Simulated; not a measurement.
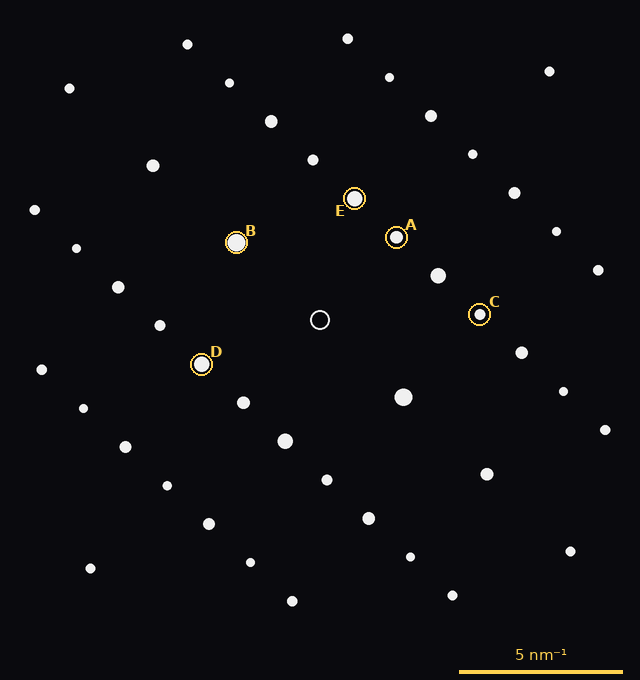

Simulated selected-area electron diffraction pattern (120 kV, kinematic approximation, thin crystal, B = 0.3 Å² for all atoms). The zone axis points towards the electron source and the pattern is seen from the source side.

Crystal: Sn, space group P6_3/mmc (No. 194), a = 3.32 Å, c = 5.71 Å (hexagonal axes). Structure: the end point of a relaxation at fixed volume with DFT r2SCAN, scalar-relativistic, plane waves, PAW; the starting structure was generated, so it need not be a known form of this composition.

```
Sn
1.0
     3.32475    0.00000    0.00000
    -1.66237    2.87931    0.00000
     0.00000    0.00000    5.70808
Sn
2
Cartesian
  0.0000 1.9195 4.2811
  1.6624 0.9598 1.4270
```

Spot A is indexed 0 -1 0 and spot B 0 0 -2.

**Give hkl for C, D, E.**

C = A − B = 0 -1 2 (d = 2.027 Å). D = −A + (1/2)B = 0 1 -1 (d = 2.571 Å). E = A + (1/2)B = 0 -1 -1 (d = 2.571 Å).

**Which zone axis is this?**

The cross product of A and B is parallel to [100]; every spot obeys hu + kv + lw = 0.

Cost: the r2SCAN fixed-volume relaxation behind this (2 atoms in its input) took 13 s of wall time on 2 threads (processor not recorded). The program was a development build.
